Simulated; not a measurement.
**Interface layers in NbN/MoS2/NbN**

Aim: how does a layer inserted at one face change the conductance of NbN/MoS2/NbN? Both electrodes are NbN rock salt(111); the barrier is MoS2 2H layers (two layers in the relaxed core). In the first transport cell, after relaxation, the nearest pair of electrode and barrier is N–S at 3.30 Å, at a slant, too long for a bond, at the lower face and N–S at 3.30 Å, at a slant, too long for a bond, at the upper one. A gap without bonds adds to the barrier. Added layers are forced onto the same net, whatever their own spacing. All share a net of side 3.125 Å, which strains the lower electrode by +0.0 % and the barrier by -1.4 %, against typed lattice constants near PBE's. The first steps treat the bulk electrodes alone.

Calculated with an electronic-structure code; PBE+D3(BJ) DFT, plane waves, PAW files, in the first sound run; inputs show where later runs differ.

### 1. The structure

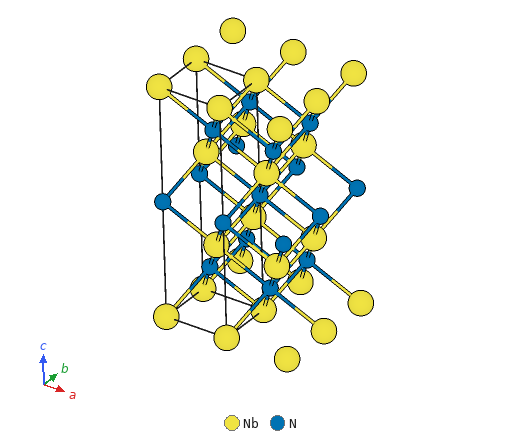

The cell as given, slightly off an axis (niobium yellow, nitrogen blue). 2×2×1 cells are drawn. Bonds to atoms that aren't drawn are left out. Some periodic images of atoms are drawn too.

### 2. The strained electrode

The electrode is held to the junction's net and relaxed along the normal; its spacing is used for the ideal lead layers.

Contents of input.yaml:

```yaml
crystal:
  lattice:
    - [3.125, 0.0, 0.0]
    - [-1.5625, 2.7063293868, 0.0]
    - [0.0, 0.0, 7.6563709557]
  atoms:
    - { symbol: Nb, position: [0.0, 0.0, 0.0] }
    - { symbol: "N", position: [0.3333333333, 0.6666666667, 0.1666666667] }
    - { symbol: Nb, position: [0.6666666667, 0.3333333333, 0.3333333333] }
    - { symbol: "N", position: [0.0, 0.0, 0.5] }
    - { symbol: Nb, position: [0.3333333333, 0.6666666667, 0.6666666667] }
    - { symbol: "N", position: [0.6666666667, 0.3333333333, 0.8333333333] }
kpoints:
  mp_grid: { grid: [12, 12, 4] }
scf:
  occupations: { method: fermi_dirac, width: 0.1 }
  max_iter: 150
hamiltonian:
  xc: pbe
  dispersion: d3bj
relax:
  f_tol: 0.01
  max_steps: 40
  cell: { fix: [a, b, angles] }
```

The run is started by

```console
> dft run input.yaml --threads 8 --pin off --max-ram 24576MiB --backend cpu --events-out ev --progress --plain --runs-dir out
```

Numbers of over 12 decimals in the logs are rounded to 6 here.

What it wrote:

```text
Engine: dft, aarch64-unknown-linux-gnu
Pseudopotentials: kind: paw
Pseudopotential: Nb, paw, valence charge 13, recommended cutoff 420 eV (normal), Nb.paw
Pseudopotential: N, paw, valence charge 5, recommended cutoff 420 eV (normal), N.paw
Functional definition: PBE
  parameter kappa = 0.804
  parameter beta = 0.066725
  exchange = pbe_x(kappa = kappa, mu = beta*pi^2/3)
  correlation = pbe_c(beta = beta)
Crystal: 6 atoms, lattice volume = 64.752 Å³
Basis set: ecut = 420 eV, 1249 PW (Γ), exchange–correlation on 48×48×108 points (8 copies of the dense FFT grid, shifted against one another)
Bands: 33, of which v1, the nominal top of the filled ones, is band 27 counted from 1 (26 counted from 0)
Symmetry: 36 space group operations
Space group: R-3m (ITA 166), of the structure as read, at distance tolerance 4.0e-5 Å
k-points: 69 of 576
Non-local potential: Nb, projectors of the file, l = 0: 3, l = 1: 2, l = 2: 2, l = 3: 1
Non-local potential: N, projectors of the file, l = 0: 2, l = 1: 2, l = 2: 1
PAW form: soft (Blöchl's): semilocal exchange-correlation on the pseudo side does not see the compensation charge
PAW one-centre angular grid: Nb, 590 points (default); XC on 64 Gauss nodes
PAW one-centre angular grid: N, 110 points (default); XC on 64 Gauss nodes
Initial density: superposition of atomic densities (neutral atoms: chi_scale 0, normalization atom), corrected by the library's trained network
Initial wavefunctions: pseudopotential atomic-orbital guess
Functional: x = pbe(κ = 0.804, μ = 0.219515), c = pbe(β = 0.066725)
SCF iter   1: F=—  HF=-14817.679526 eV  |F-HF|=—  |Δ(HF+E_count)|=         —  Δρ=1.96e-3  dr2=9.58e-4  ethr=1.77e-3  ⟨swp⟩=5.3  Hψ=19950  notcnv=0  defer=14
automatic band count: the SCF goes on with 39 bands, as 33 were too few: the levels above may hold too much charge
preconditioner: auto → Kerker (q_TF=auto, 2.647 Å⁻¹)  [metal: Δε(μ)=0.005 eV  Ē_g=10.001 eV  σ=0.100 eV  W_gap=0.01  n_scr=24 (ndim 8)  ℏωp=25.3 eV  f_vac=0.000  D(μ)=2.91/eV (n_scr^D=36)]
SCF iter   2: F=—  HF=-14817.679079 eV  |F-HF|=—  |Δ(HF+E_count)|=   4.47e-4  Δρ=1.24e-3  dr2=5.04e-4  ethr=1.77e-6  ⟨swp⟩=2.0  Hψ=4774  notcnv=0  defer=12
SCF iter   3: F=—  HF=-14817.679333 eV  |F-HF|=—  |Δ(HF+E_count)|=   2.54e-4  Δρ=2.63e-4  dr2=4.00e-5  ethr=9.33e-7  ⟨swp⟩=2.0  Hψ=3482  notcnv=0  defer=12
SCF iter   4: F=—  HF=-14817.679363 eV  |F-HF|=—  |Δ(HF+E_count)|=   3.01e-5  Δρ=1.13e-4  dr2=7.78e-6  ethr=7.40e-8  ⟨swp⟩=2.1  Hψ=2975  notcnv=0  defer=12
iter 5 did not close the SCF: its close was put off for the readings that it lacked (scf_convergence_deferred on its scf_iter line)
SCF iter   5: F=-14817.679363 eV  HF=-14817.679363 eV  |F-HF|=6.49e-9  |Δ(HF+E_count)|=   3.03e-7  Δρ=1.47e-5  dr2=9.87e-8  ethr=1.44e-8  ⟨swp⟩=2.0  Hψ=3353  notcnv=0  defer=12
SCF iter   6: F=-14817.679363 eV  HF=-14817.679363 eV  |F-HF|=5.93e-10  |Δ(HF+E_count)|=   2.93e-8  Δρ=2.23e-6  dr2=1.68e-9  ethr=1.83e-10  ⟨swp⟩=2.2  Hψ=8319  notcnv=0
SCF 1 converged in 6 iterations: F = -14817.679363 eV  dr2 = 1.68e-9
  greatest PAW one-centre occupation: 0.998 electrons in one spin orbital (limit 2), on the Nb atom at site 4 (counted from 0), in its partial waves of l = 0
relax step   1: F+E_penalty+E_count = -14817.67936280 eV  Δ(F+E_penalty+E_count) = +0.000e0 eV  max|allowed force component| = 5.783e-27 eV/Å  Δτ_max = 0.0000 Å  P = -7.245 GPa  Ω = 64.752 Å³  fix = [a, b, alpha, beta, gamma]  reactions: a -7.062, b -7.062 GPa  (6 SCF iters, dr2 threshold 1.00e-7 eV, accepted)
Crystal: 6 atoms, lattice volume = 63.145 Å³
Bands: 39, of which v1, the nominal top of the filled ones, is band 27 counted from 1 (26 counted from 0)
Initial density: handed on by an earlier stage of this run
Initial wavefunctions: those handed on with the density
iter 1 solved again at ethr=4.11e-5 eV; its pass at ethr=3.10e-3 eV (dr2=2.22e-2 eV) is discarded
SCF iter   1: F=—  HF=-14817.710892 eV  |F-HF|=—  |Δ(HF+E_count)|=         —  Δρ=5.97e-3  dr2=2.31e-2  ethr=4.11e-5  ⟨swp⟩=1.2  Hψ=12516  notcnv=0
preconditioner: auto → Kerker (q_TF=auto, 2.658 Å⁻¹)  [metal: Δε(μ)=0.045 eV  Ē_g=10.254 eV  σ=0.100 eV  W_gap=0.11  n_scr=24 (ndim 8)  ℏωp=25.6 eV  f_vac=0.000  D(μ)=2.75/eV (n_scr^D=24)]
SCF iter   2: F=—  HF=-14817.706845 eV  |F-HF|=—  |Δ(HF+E_count)|=   4.05e-3  Δρ=2.87e-3  dr2=5.80e-3  ethr=4.11e-5  ⟨swp⟩=1.4  Hψ=2724  notcnv=0
SCF iter   3: F=—  HF=-14817.705432 eV  |F-HF|=—  |Δ(HF+E_count)|=   1.41e-3  Δρ=4.86e-4  dr2=1.43e-4  ethr=1.07e-5  ⟨swp⟩=2.2  Hψ=3346  notcnv=0
SCF iter   4: F=—  HF=-14817.705444 eV  |F-HF|=—  |Δ(HF+E_count)|=   1.18e-5  Δρ=8.54e-5  dr2=3.06e-6  ethr=2.65e-7  ⟨swp⟩=2.3  Hψ=3672  notcnv=0
iter 5 did not close the SCF: its close was put off for the readings that it lacked (scf_convergence_deferred on its scf_iter line)
SCF iter   5: F=-14817.705444 eV  HF=-14817.705444 eV  |F-HF|=8.33e-9  |Δ(HF+E_count)|=   4.53e-8  Δρ=1.38e-5  dr2=8.29e-8  ethr=5.67e-9  ⟨swp⟩=2.0  Hψ=3504  notcnv=0
SCF iter   6: F=-14817.705444 eV  HF=-14817.705444 eV  |F-HF|=4.22e-10  |Δ(HF+E_count)|=   5.79e-9  Δρ=2.23e-6  dr2=2.53e-9  ethr=1.54e-10  ⟨swp⟩=2.0  Hψ=7938  notcnv=0
SCF 2 converged in 6 iterations: F = -14817.705444 eV  dr2 = 2.53e-9
relax step   2: F+E_penalty+E_count = -14817.70544355 eV  Δ(F+E_penalty+E_count) = -2.608e-2 eV  max|allowed force component| = 1.200e-26 eV/Å  Δτ_max = 0.0000 Å  P = +0.610 GPa  Ω = 63.145 Å³  energy of the carried Pulay correction = +4.302e-3 eV  fix = [a, b, alpha, beta, gamma]  reactions: a -0.860, b -0.860 GPa  (6 SCF iters, dr2 threshold 6.00e-7 eV, accepted)
Crystal: 6 atoms, lattice volume = 63.656 Å³
iter 1 solved again at ethr=4.74e-6 eV; its pass at ethr=3.10e-3 eV (dr2=2.56e-3 eV) is discarded
SCF iter   1: F=—  HF=-14817.709948 eV  |F-HF|=—  |Δ(HF+E_count)|=         —  Δρ=1.96e-3  dr2=2.53e-3  ethr=4.74e-6  ⟨swp⟩=2.0  Hψ=11539  notcnv=0
preconditioner: auto → Kerker (q_TF=auto, 2.655 Å⁻¹)  [metal: Δε(μ)=0.007 eV  Ē_g=10.143 eV  σ=0.100 eV  W_gap=0.02  n_scr=24 (ndim 8)  ℏωp=25.5 eV  f_vac=0.000  D(μ)=2.80/eV (n_scr^D=24)]
SCF iter   2: F=—  HF=-14817.709510 eV  |F-HF|=—  |Δ(HF+E_count)|=   4.39e-4  Δρ=9.35e-4  dr2=6.26e-4  ethr=4.68e-6  ⟨swp⟩=1.4  Hψ=2726  notcnv=0
SCF iter   3: F=—  HF=-14817.709353 eV  |F-HF|=—  |Δ(HF+E_count)|=   1.57e-4  Δρ=1.62e-4  dr2=1.72e-5  ethr=1.16e-6  ⟨swp⟩=2.1  Hψ=3204  notcnv=0
SCF iter   4: F=—  HF=-14817.709392 eV  |F-HF|=—  |Δ(HF+E_count)|=   3.93e-5  Δρ=3.04e-5  dr2=4.01e-7  ethr=3.19e-8  ⟨swp⟩=2.1  Hψ=3422  notcnv=0
iter 5 did not close the SCF: its close was put off for the readings that it lacked (scf_convergence_deferred on its scf_iter line)
SCF iter   5: F=-14817.709392 eV  HF=-14817.709392 eV  |F-HF|=4.37e-10  |Δ(HF+E_count)|=   2.40e-8  Δρ=4.61e-6  dr2=9.59e-9  ethr=7.42e-10  ⟨swp⟩=2.1  Hψ=3590  notcnv=0
SCF iter   6: F=-14817.709392 eV  HF=-14817.709392 eV  |F-HF|=7.28e-11  |Δ(HF+E_count)|=  5.80e-10  Δρ=7.84e-7  dr2=3.10e-10  ethr=1.78e-11  ⟨swp⟩=1.2  Hψ=7227  notcnv=0
SCF 3 converged in 6 iterations: F = -14817.709392 eV  dr2 = 3.10e-10
relax step   3: F+E_penalty+E_count = -14817.70939215 eV  Δ(F+E_penalty+E_count) = -3.949e-3 eV  max|allowed force component| = 6.976e-27 eV/Å  Δτ_max = 0.0000 Å  P = -2.007 GPa  Ω = 63.656 Å³  energy of the carried Pulay correction = +2.923e-3 eV  fix = [a, b, alpha, beta, gamma]  reactions: a -2.920, b -2.920 GPa  (6 SCF iters, dr2 threshold 6.00e-7 eV, accepted)
[...]
relax step   4: F+E_penalty+E_count = -14817.70947341 eV  Δ(F+E_penalty+E_count) = -8.126e-5 eV  max|allowed force component| = 3.617e-27 eV/Å  Δτ_max = 0.0000 Å  P = -1.883 GPa  Ω = 63.631 Å³  energy of the carried Pulay correction = +2.989e-3 eV  fix = [a, b, alpha, beta, gamma]  reactions: a -2.822, b -2.822 GPa  (6 SCF iters, dr2 threshold 8.23e-8 eV, accepted)
[...]
relax step   5: F+E_penalty+E_count = -14817.70698117 eV  Δ(F+E_penalty+E_count) = +2.492e-3 eV  max|allowed force component| = 2.916e-28 eV/Å  Δτ_max = 0.0000 Å  P = -1.946 GPa  Ω = 63.631 Å³  fix = [a, b, alpha, beta, gamma]  reactions: a -2.859, b -2.859 GPa  stress off target by 1.20e-1 GPa on what of the cell is left free  SCF on the basis re-selected at this cell (its energy is not comparable with the rows above)  (8 SCF iters)
[...]
relax step   6: F+E_penalty+E_count = -14817.70703253 eV  Δ(F+E_penalty+E_count) = -5.136e-5 eV  max|allowed force component| = 2.099e-27 eV/Å  Δτ_max = 0.0000 Å  P = -1.862 GPa  Ω = 63.614 Å³  energy of the carried Pulay correction = +4.504e-5 eV  fix = [a, b, alpha, beta, gamma]  reactions: a -2.793, b -2.793 GPa  (6 SCF iters, dr2 threshold 3.62e-8 eV, accepted)
iter 1 solved again at ethr=1.17e-7 eV; its pass at ethr=3.10e-3 eV (dr2=6.30e-5 eV) is discarded
SCF iter   1: F=—  HF=-14817.706934 eV  |F-HF|=—  |Δ(HF+E_count)|=         —  Δρ=2.39e-6  dr2=9.83e-10  ethr=1.17e-7  ⟨swp⟩=2.7  Hψ=16514  notcnv=0
eigensolver tolerance schedule: the retry pair's looser diagonalisation over-reported the residual by 64070.91 of it (diagonalisation noise at an unbounded share of the residual, at the tolerance the schedule requests for it); recorded, not acted on — ethr = c·dr2/N_el stays at c = 1.0e-1
preconditioner: auto → Kerker (q_TF=auto, 2.655 Å⁻¹)  [metal: Δε(μ)=0.009 eV  Ē_g=10.157 eV  σ=0.100 eV  W_gap=0.02  n_scr=24 (ndim 8)  ℏωp=25.5 eV  f_vac=0.000  D(μ)=2.79/eV (n_scr^D=24)]
SCF iter   2: F=—  HF=-14817.706975 eV  |F-HF|=—  |Δ(HF+E_count)|=   4.11e-5  Δρ=1.31e-6  dr2=1.53e-10  ethr=1.82e-12  ⟨swp⟩=3.5  Hψ=6331  notcnv=0
iter 3 did not close the SCF: its close was put off for the readings that it lacked (scf_convergence_deferred on its scf_iter line)
SCF iter   3: F=-14817.706975 eV  HF=-14817.706975 eV  |F-HF|=9.46e-11  |Δ(HF+E_count)|=  3.06e-10  Δρ=6.54e-7  dr2=4.28e-11  ethr=1.00e-12  ⟨swp⟩=1.0  Hψ=2691  notcnv=0
iter 4 did not close the SCF: its close was put off for the readings that it lacked (scf_convergence_deferred on its scf_iter line)
SCF iter   4: F=-14817.706975 eV  HF=-14817.706975 eV  |F-HF|=1.82e-12  |Δ(HF+E_count)|=  1.04e-10  Δρ=3.74e-8  dr2=3.51e-13  ethr=1.00e-12  ⟨swp⟩=1.0  Hψ=2691  notcnv=0
iter 5 did not close the SCF: its close was put off for the readings that it lacked (scf_convergence_deferred on its scf_iter line)
SCF iter   5: F=-14817.706975 eV  HF=-14817.706975 eV  |F-HF|=1.82e-12  |Δ(HF+E_count)|=    0.00e0  Δρ=1.19e-8  dr2=5.80e-14  ethr=1.00e-12  ⟨swp⟩=1.0  Hψ=2691  notcnv=0
iter 6 did not close the SCF: its close was put off for the readings that it lacked (scf_convergence_deferred on its scf_iter line)
SCF iter   6: F=-14817.706975 eV  HF=-14817.706975 eV  |F-HF|=3.64e-12  |Δ(HF+E_count)|=  5.46e-12  Δρ=4.03e-9  dr2=2.28e-15  ethr=1.00e-12  ⟨swp⟩=1.0  Hψ=2691  notcnv=0
SCF iter   7: F=-14817.706975 eV  HF=-14817.706975 eV  |F-HF|=7.28e-12  |Δ(HF+E_count)|=  7.28e-12  Δρ=1.03e-9  dr2=4.19e-16  ethr=1.00e-12  ⟨swp⟩=1.4  Hψ=5707  notcnv=0
SCF 7 converged in 7 iterations: F = -14817.706975 eV  dr2 = 4.19e-16
relax step   7: F+E_penalty+E_count = -14817.70697462 eV  Δ(F+E_penalty+E_count) = +5.790e-5 eV  max|allowed force component| = 1.449e-27 eV/Å  Δτ_max = 0.0000 Å  P = -1.862 GPa  Ω = 63.614 Å³  fix = [a, b, alpha, beta, gamma]  reactions: a -2.793, b -2.793 GPa  stress off target by 1.35e-3 GPa on what of the cell is left free  SCF on the basis re-selected at this cell (its energy is not comparable with the rows above)  (7 SCF iters)
basis re-selected at this cell: Δ(F+E_penalty+E_count) = +5.790e-5 eV, ΔP = -0.001 GPa vs the last step (what re-selecting the basis moved, of the pressure what is left beyond the Pulay correction that the steps carried, after the strain that the cell walked since its last selection, with what the two solves' SCF thresholds leave and, on support functions, any second-order correction that the steps lacked; it is no m [...]
SCF converged after 7 iterations
Free energy (F): -14817.706975 eV
Harris-Foulkes:  -14817.706975 eV  (|F-HF|=7.28e-12)
Internal energy: -14817.614166 eV  (E = F + TS)
E sigma→0 (E₀):  -14817.660570 eV
Entropy (-TS):   -0.092809 eV (-15.468 meV/atom)
Fermi energy:    20.585276 eV
--- Per-component energies (eV) ---
  E_band       = -29.826251
  E_kinetic    = 1587.160438
  E_local      = -2167.565566  (includes V_loc(G=0)·N_el)
  E_nonlocal   = 491.440207
  E_hartree    = 655.994942
  E_xc         = -712.201370
  E_vxc        = -875.525875  (∫ρ·V_xc dr)
  E_paw        = -9600.334813  (= ΣΔE_a)
  E_vpaw       = -377.325615  (= ΣTr[D̂ρ^β])
  E_aug_tail   = 0.000275  (compensation charges beyond the density's cutoff)
  E_ewald      = -5069.053014
  E_disp       = -3.055266  (pairwise vdW)
  E_smearing   = -0.092809  (= −TS)
  E_closure    = 0.000000  (closes the sum)
  Σ components = -14817.706975   (vs F -14817.706975, Δ=0.00e0)
--- Forces (eV/Å), atoms counted from 1 ---
  atom   1  Nb    -0.00000000     0.00000000     0.00000000
  atom   2  N     -0.00000000     0.00000000     0.00000000
  atom   3  Nb     0.00000000    -0.00000000     0.00000000
  atom   4  N      0.00000000     0.00000000     0.00000000
  atom   5  Nb     0.00000000     0.00000000     0.00000000
  atom   6  N      0.00000000    -0.00000000    -0.00000000
  max |Σ_I F_I| component: 1.66e-27 eV/Å
--- Stress (GPa, compression-positive) ---
       -2.793030       0.000000       0.000000
        0.000000      -2.793030      -0.000000
        0.000000      -0.000000      -0.001347
  P = ⅓ Tr σ = -1.8625 GPa (-18.625 kbar)
--- Relaxed structure (5 steps of the walk, 5 accepted, 2 SCFs on fresh bases) ---
  F+E_penalty+E_count = -14817.70697462 eV   max|allowed force component| = 1.449e-27 eV/Å   (the final SCF, on the basis selected at the relaxed cell)
  cell:  # Å, volume = 63.6144 Å³
    - [3.125000, 0, 0]
    - [-1.562500, 2.706329, 0]
    - [0, 0, 7.521846]
  atoms:
    - { symbol: Nb, position: [0, 0, 0] }
    - { symbol: N, position: [0.333333, 0.666667, 0.166667] }
    - { symbol: Nb, position: [0.666667, 0.333333, 0.333333] }
    - { symbol: N, position: [0, 0, 0.5] }
    - { symbol: Nb, position: [0.333333, 0.666667, 0.666667] }
    - { symbol: N, position: [0.666667, 0.333333, 0.833333] }
```

Elapsed: 6.5 s, on 8 threads of Arm Neoverse V2, shared host; peak memory 0.51 GiB; 45 s of CPU time.

The steps of the relaxation:

```
step  energy less that of the first step (eV)  largest force component (eV/Å)  pressure (GPa)  volume (Å³)
   1                                   0.0000                          0.0000           -7.25        64.75
   2                                  -0.0261                          0.0000            0.61        63.14
   3                                  -0.0300                          0.0000           -2.01        63.66
   4                                  -0.0301                          0.0000           -1.88        63.63
  5*                                  -0.0276                          0.0000           -1.95        63.63
   6                                  -0.0277                          0.0000           -1.86        63.61
  7*                                  -0.0276                          0.0000           -1.86        63.61
```

Relaxation steps marked * repeat the geometry before them on a plane-wave basis chosen anew for their cell, so energy and pressure can jump there.

The run keeps the 36 symmetry operations that it works with, so distortions that break them were not tested.

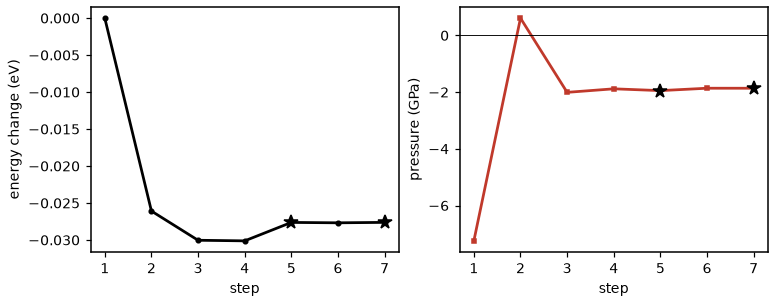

Energy and pressure along the relaxation. Stars mark steps on a basis chosen anew.

```
     cell as run  before  after  change
           a (Å)   3.125  3.125  -0.0 %
           b (Å)   3.125  3.125  -0.0 %
           c (Å)   7.656  7.522  -1.8 %
volume (Å³/atom)   10.79  10.60  -1.8 %
```

The relaxed structure:

```cif
data_structure
_symmetry_space_group_name_H-M 'P 1'
_symmetry_Int_Tables_number 1
_cell_length_a 3.1250
_cell_length_b 3.1250
_cell_length_c 7.5218
_cell_angle_alpha 90.000
_cell_angle_beta 90.000
_cell_angle_gamma 120.000
_cell_volume 63.61
loop_
_atom_site_label
_atom_site_type_symbol
_atom_site_fract_x
_atom_site_fract_y
_atom_site_fract_z
_atom_site_occupancy
Nb1 Nb 0.00000 0.00000 0.00000 1
N2 N 0.33333 0.66667 0.16667 1
Nb3 Nb 0.66667 0.33333 0.33333 1
N4 N 0.00000 0.00000 0.50000 1
Nb5 Nb 0.33333 0.66667 0.66667 1
N6 N 0.66667 0.33333 0.83333 1
```

Numbers from this step:

- free energy: -14817.7070 eV
- Fermi energy: 20.59 eV
- pressure: -1.862 GPa

The cell shrank by 1.8 % in volume.

[end of part 1 of 7]

[Logs are printed without paths, hosts, clocks, repeated set-up lines and the standing remarks that a program may print on its own settings, such as how far it seeks lower states.]

[Hosts, paths, dates, database ids (printed as entryN), source tags and the programs' standing remarks are cut or masked in the printed files.]
